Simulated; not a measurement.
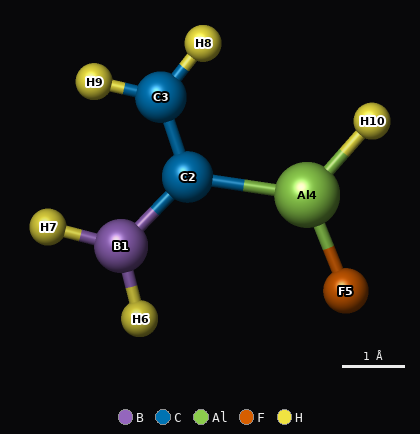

**Figure 1.** The starting structure (ball-and-stick view, seen on its broad side; atoms are numbered from 1 in the order of the input). Sticks mark near contacts.

# Nudged elastic band of C2H5AlBF (part 1 of 2)

- system: C2H5AlBF
- method: RKS PBE-D4/def2-SVP

The run did not end well. It belongs to a series of runs on one base structure; here: band between the two ends.

What the program printed
```
Engine: dft, x86_64-unknown-linux-gnu
Functional definition: PBE
  parameter kappa = 0.804
  parameter beta = 0.06672455060314922
  exchange = pbe_x(kappa = kappa, mu = beta*pi^2/3)
  correlation = pbe_c(beta = beta)
1101 factors; their error is unknown
mean field evaluation 1: about -12120.0381 eV, gradient 6.0e1 eV
mean field evaluation 2: about -12097.9839 eV, gradient 1.2e2 eV
mean field evaluation 4: about -12128.9318 eV, gradient 1.0e1 eV
mean field evaluation 8: about -12129.1589 eV, gradient 3.2e-1 eV
mean field evaluation 16: about -12129.1051 eV, gradient 3.0e-4 eV
mean field -12129.10509844 eV, -445.7363909648 hartree, gradient 1.2e-5 eV, S^2 0.000000; 0 other end points of the search recorded, 0 dependent functions left out
the calculation of the forces begins
reference -12129.10514039 eV, -445.7363925066 hartree; 22, 22 occupied and 77, 77 virtual orbitals, 1101 factors
1101 factors; their error is unknown
mean field evaluation 32: about -12129.1010 eV, gradient 1.4e-2 eV
mean field -12129.10104880 eV, -445.7362421434 hartree, gradient 1.5e-5 eV, S^2 0.000000; 0 other end points of the search recorded, 0 dependent functions left out
[... from here on the field's lines of each further geometry are left out, up to the last ...]
NEB iter   1: max|band force component| = 3.936e2 eV/Å  barrier→ = 121.7532 eV  barrier← = 121.7367 eV  Δτ_max = 0.2000 Å  (313 SCF iters)
NEB iter   2: max|band force component| = 1.315e2 eV/Å  barrier→ = 53.7786 eV  barrier← = 53.7622 eV  Δτ_max = 0.1986 Å  (248 SCF iters)
NEB iter   3: max|band force component| = 7.337e1 eV/Å  barrier→ = 27.6029 eV  barrier← = 27.5865 eV  Δτ_max = 0.1985 Å  (233 SCF iters)
NEB iter   4: max|band force component| = 4.338e1 eV/Å  barrier→ = 17.7996 eV  barrier← = 17.7832 eV  Δτ_max = 0.1989 Å  (186 SCF iters)
NEB iter   5: max|band force component| = 1.971e1 eV/Å  barrier→ = 11.0452 eV  barrier← = 11.0288 eV  Δτ_max = 0.1940 Å  (188 SCF iters)
NEB iter   6: max|band force component| = 6.666e0 eV/Å  barrier→ = 7.2932 eV  barrier← = 7.2768 eV  Δτ_max = 0.1977 Å  (167 SCF iters)
NEB iter   7: max|band force component| = 3.035e0 eV/Å  barrier→ = 4.9001 eV  barrier← = 4.8837 eV  Δτ_max = 0.1987 Å  (168 SCF iters)
NEB iter   8: max|band force component| = 2.641e0 eV/Å  barrier→ = 3.6617 eV  barrier← = 3.6453 eV  Δτ_max = 0.2000 Å  (159 SCF iters)
NEB iter   9: max|band force component| = 2.916e0 eV/Å  barrier→ = 3.2993 eV  barrier← = 3.2828 eV  Δτ_max = 0.1974 Å  (162 SCF iters)
NEB iter  10: max|band force component| = 2.894e0 eV/Å  barrier→ = 3.0268 eV  barrier← = 3.0104 eV  Δτ_max = 0.2000 Å  (162 SCF iters)
NEB iter  11: max|band force component| = 2.366e0 eV/Å  barrier→ = 2.6678 eV  barrier← = 2.6514 eV  Δτ_max = 0.2000 Å  (149 SCF iters)
NEB iter  12: max|band force component| = 2.002e0 eV/Å  barrier→ = 2.4338 eV  barrier← = 2.4174 eV  Δτ_max = 0.2000 Å  (160 SCF iters)
NEB iter  13: max|band force component| = 6.703e-1 eV/Å  barrier→ = 2.0209 eV  barrier← = 2.0045 eV  Δτ_max = 0.2000 Å  (157 SCF iters)
NEB iter  14: max|band force component| = 8.786e-1 eV/Å  barrier→ = 1.7787 eV  barrier← = 1.7623 eV  Δτ_max = 0.1013 Å  (160 SCF iters)
NEB iter  15: max|band force component| = 4.669e-1 eV/Å  barrier→ = 1.6847 eV  barrier← = 1.6683 eV  CI = image 4  Δτ_max = 0.1006 Å  (147 SCF iters)
NEB iter  16: max|band force component| = 4.634e-1 eV/Å  barrier→ = 1.6070 eV  barrier← = 1.5906 eV  CI = image 4  Δτ_max = 0.0502 Å  (145 SCF iters)
NEB iter  17: max|band force component| = 4.758e-1 eV/Å  barrier→ = 1.5751 eV  barrier← = 1.5587 eV  CI = image 4  Δτ_max = 0.1005 Å  (150 SCF iters)
NEB iter  18: max|band force component| = 7.440e-1 eV/Å  barrier→ = 1.5273 eV  barrier← = 1.5109 eV  CI = image 4  Δτ_max = 0.2000 Å  (147 SCF iters)
NEB iter  19: max|band force component| = 2.866e0 eV/Å  barrier→ = 2.2170 eV  barrier← = 2.2005 eV  CI = image 4  Δτ_max = 0.1004 Å  (153 SCF iters)
NEB iter  20: max|band force component| = 3.114e0 eV/Å  barrier→ = 2.3169 eV  barrier← = 2.3005 eV  CI = image 4  Δτ_max = 0.1989 Å  (151 SCF iters)
NEB iter  21: max|band force component| = 2.977e0 eV/Å  barrier→ = 2.3275 eV  barrier← = 2.3111 eV  CI = image 4  Δτ_max = 0.1986 Å  (149 SCF iters)
NEB iter  22: max|band force component| = 2.618e0 eV/Å  barrier→ = 2.3621 eV  barrier← = 2.3456 eV  CI = image 4  Δτ_max = 0.1992 Å  (149 SCF iters)
NEB iter  23: max|band force component| = 2.136e0 eV/Å  barrier→ = 2.3529 eV  barrier← = 2.3365 eV  CI = image 4  Δτ_max = 0.2000 Å  (148 SCF iters)
NEB iter  24: max|band force component| = 1.615e0 eV/Å  barrier→ = 2.3477 eV  barrier← = 2.3313 eV  CI = image 4  Δτ_max = 0.1986 Å  (161 SCF iters)
NEB iter  25: max|band force component| = 1.070e0 eV/Å  barrier→ = 2.4576 eV  barrier← = 2.4412 eV  CI = image 4  Δτ_max = 0.2000 Å  (152 SCF iters)
NEB iter  26: max|band force component| = 6.674e-1 eV/Å  barrier→ = 2.5513 eV  barrier← = 2.5349 eV  CI = image 4  Δτ_max = 0.2000 Å  (154 SCF iters)
NEB iter  27: max|band force component| = 9.266e-1 eV/Å  barrier→ = 2.4996 eV  barrier← = 2.4832 eV  CI = image 4  Δτ_max = 0.2000 Å  (148 SCF iters)
NEB iter  28: max|band force component| = 1.356e0 eV/Å  barrier→ = 2.4238 eV  barrier← = 2.4074 eV  CI = image 4  Δτ_max = 0.2000 Å  (161 SCF iters)
NEB iter  29: max|band force component| = 1.690e0 eV/Å  barrier→ = 2.3601 eV  barrier← = 2.3437 eV  CI = image 4  Δτ_max = 0.2000 Å  (161 SCF iters)
NEB iter  30: max|band force component| = 2.253e0 eV/Å  barrier→ = 2.3104 eV  barrier← = 2.2940 eV  CI = image 4  Δτ_max = 0.1933 Å  (162 SCF iters)
NEB iter  31: max|band force component| = 2.665e0 eV/Å  barrier→ = 2.2730 eV  barrier← = 2.2566 eV  CI = image 4  Δτ_max = 0.1999 Å  (145 SCF iters)
NEB iter  32: max|band force component| = 2.805e0 eV/Å  barrier→ = 2.2546 eV  barrier← = 2.2382 eV  CI = image 4  Δτ_max = 0.1523 Å  (146 SCF iters)
NEB iter  33: max|band force component| = 2.721e0 eV/Å  barrier→ = 2.2414 eV  barrier← = 2.2249 eV  CI = image 4  Δτ_max = 0.1811 Å  (149 SCF iters)
NEB iter  34: max|band force component| = 2.538e0 eV/Å  barrier→ = 2.2260 eV  barrier← = 2.2096 eV  CI = image 4  Δτ_max = 0.2000 Å  (145 SCF iters)
NEB iter  35: max|band force component| = 2.863e0 eV/Å  barrier→ = 2.2006 eV  barrier← = 2.1842 eV  CI = image 4  Δτ_max = 0.2000 Å  (145 SCF iters)
NEB iter  36: max|band force component| = 3.666e0 eV/Å  barrier→ = 2.1670 eV  barrier← = 2.1506 eV  CI = image 4  Δτ_max = 0.2000 Å  (146 SCF iters)
NEB iter  37: max|band force component| = 4.599e0 eV/Å  barrier→ = 2.1283 eV  barrier← = 2.1119 eV  CI = image 4  Δτ_max = 0.2000 Å  (155 SCF iters)
NEB iter  38: max|band force component| = 4.963e0 eV/Å  barrier→ = 2.0883 eV  barrier← = 2.0719 eV  CI = image 4  Δτ_max = 0.2000 Å  (148 SCF iters)
NEB iter  39: max|band force component| = 3.319e0 eV/Å  barrier→ = 2.1206 eV  barrier← = 2.1042 eV  CI = image 1  Δτ_max = 0.1990 Å  (155 SCF iters)
NEB iter  40: max|band force component| = 6.869e0 eV/Å  barrier→ = 2.0631 eV  barrier← = 2.0467 eV  CI = image 4  Δτ_max = 0.2000 Å  (168 SCF iters)
NEB iter  41: max|band force component| = 6.849e0 eV/Å  barrier→ = 1.9955 eV  barrier← = 1.9791 eV  CI = image 4  Δτ_max = 0.1999 Å  (158 SCF iters)
NEB iter  42: max|band force component| = 3.758e0 eV/Å  barrier→ = 2.1664 eV  barrier← = 2.1500 eV  CI = image 1  Δτ_max = 0.2000 Å  (156 SCF iters)
NEB iter  43: max|band force component| = 7.624e0 eV/Å  barrier→ = 2.0967 eV  barrier← = 2.0802 eV  CI = image 4  Δτ_max = 0.2000 Å  (166 SCF iters)
NEB iter  44: max|band force component| = 7.711e0 eV/Å  barrier→ = 1.9902 eV  barrier← = 1.9738 eV  CI = image 4  Δτ_max = 0.2000 Å  (160 SCF iters)
NEB iter  45: max|band force component| = 5.118e0 eV/Å  barrier→ = 2.4797 eV  barrier← = 2.4632 eV  CI = image 1  Δτ_max = 0.1992 Å  (156 SCF iters)
NEB iter  46: max|band force component| = 6.828e0 eV/Å  barrier→ = 1.9269 eV  barrier← = 1.9104 eV  CI = image 4  Δτ_max = 0.2000 Å  (157 SCF iters)
NEB iter  47: max|band force component| = 5.908e0 eV/Å  barrier→ = 2.1437 eV  barrier← = 2.1273 eV  CI = image 1  Δτ_max = 0.1976 Å  (160 SCF iters)
NEB iter  48: max|band force component| = 5.088e0 eV/Å  barrier→ = 2.1881 eV  barrier← = 2.1717 eV  CI = image 4  Δτ_max = 0.1989 Å  (160 SCF iters)
NEB iter  49: max|band force component| = 6.272e0 eV/Å  barrier→ = 1.9822 eV  barrier← = 1.9658 eV  CI = image 1  Δτ_max = 0.1999 Å  (153 SCF iters)
NEB iter  50: max|band force component| = 5.209e0 eV/Å  barrier→ = 2.0505 eV  barrier← = 2.0341 eV  CI = image 4  Δτ_max = 0.1994 Å  (167 SCF iters)
NEB iter  51: max|band force component| = 4.438e0 eV/Å  barrier→ = 1.9657 eV  barrier← = 1.9492 eV  CI = image 4  Δτ_max = 0.1990 Å  (157 SCF iters)
NEB iter  52: max|band force component| = 3.952e0 eV/Å  barrier→ = 1.9723 eV  barrier← = 1.9558 eV  CI = image 4  Δτ_max = 0.1983 Å  (158 SCF iters)
NEB iter  53: max|band force component| = 3.990e0 eV/Å  barrier→ = 1.9685 eV  barrier← = 1.9521 eV  CI = image 4  Δτ_max = 0.1990 Å  (151 SCF iters)
NEB iter  54: max|band force component| = 3.635e0 eV/Å  barrier→ = 1.9668 eV  barrier← = 1.9504 eV  CI = image 4  Δτ_max = 0.1995 Å  (151 SCF iters)
NEB iter  55: max|band force component| = 3.032e0 eV/Å  barrier→ = 1.9644 eV  barrier← = 1.9480 eV  CI = image 4  Δτ_max = 0.1986 Å  (142 SCF iters)
NEB iter  56: max|band force component| = 2.516e0 eV/Å  barrier→ = 1.9607 eV  barrier← = 1.9443 eV  CI = image 4  Δτ_max = 0.1983 Å  (149 SCF iters)
NEB iter  57: max|band force component| = 2.133e0 eV/Å  barrier→ = 1.9575 eV  barrier← = 1.9411 eV  CI = image 4  Δτ_max = 0.1979 Å  (151 SCF iters)
NEB iter  58: max|band force component| = 1.733e0 eV/Å  barrier→ = 1.9549 eV  barrier← = 1.9384 eV  CI = image 4  Δτ_max = 0.1987 Å  (151 SCF iters)
NEB iter  59: max|band force component| = 7.409e-1 eV/Å  barrier→ = 1.9531 eV  barrier← = 1.9367 eV  CI = image 4  Δτ_max = 0.2000 Å  (156 SCF iters)
the calculation of the forces begins
reference -12127.15591183 eV, -445.6647596781 hartree; 22, 22 occupied and 77, 77 virtual orbitals, 1101 factors
these checks for a lower state are left out or cut short: starts, cluster_reference, orbital_swaps, neighbouring_geometries, increment
1101 factors; their error is unknown
mean field -12128.85723844 eV, -445.7272822780 hartree, gradient 2.0e-5 eV, S^2 0.000000; 0 other end points of the search recorded, 0 dependent functions left out
the calculation of the forces begins
reference -12128.85728326 eV, -445.7272839252 hartree; 22, 22 occupied and 77, 77 virtual orbitals, 1101 factors
NEB iter  60: max|band force component| = 4.267e-1 eV/Å  barrier→ = 1.9525 eV  barrier← = 1.9361 eV  CI = image 4  Δτ_max = 0.1925 Å  (156 SCF iters)
```

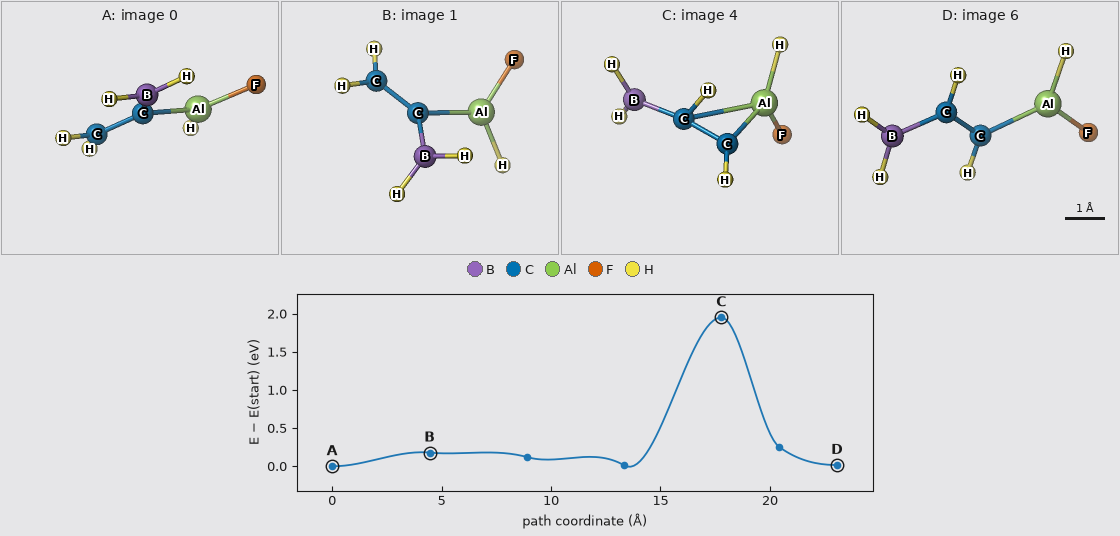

**Figure 2.** Images of the last band (counted from 0; ball-and-stick, seen at a tilt) above the energy along the path; the line is a cubic interpolation that uses the forces. The highest image is number 4, 1.952 eV above the start and 1.936 eV above the end (the climbing image); the end lies 0.016 eV above the start. The path is 23.07 Å long. The band had not converged after 60 iterations.

Timing: the PBE-D4/def2-SVP path search behind this (10 atoms in its input) lasted 5.8 min of wall time on 2 threads of Intel Xeon Platinum 8488C (Sapphire Rapids), with a peak memory of 0.21 GiB. Command: `dft run input.yaml --threads 2 --pin off --max-ram 3072MiB --backend cpu --events-out ev --progress --plain --runs-dir out`. The host was shared, so the time is rough. The program was a development build.
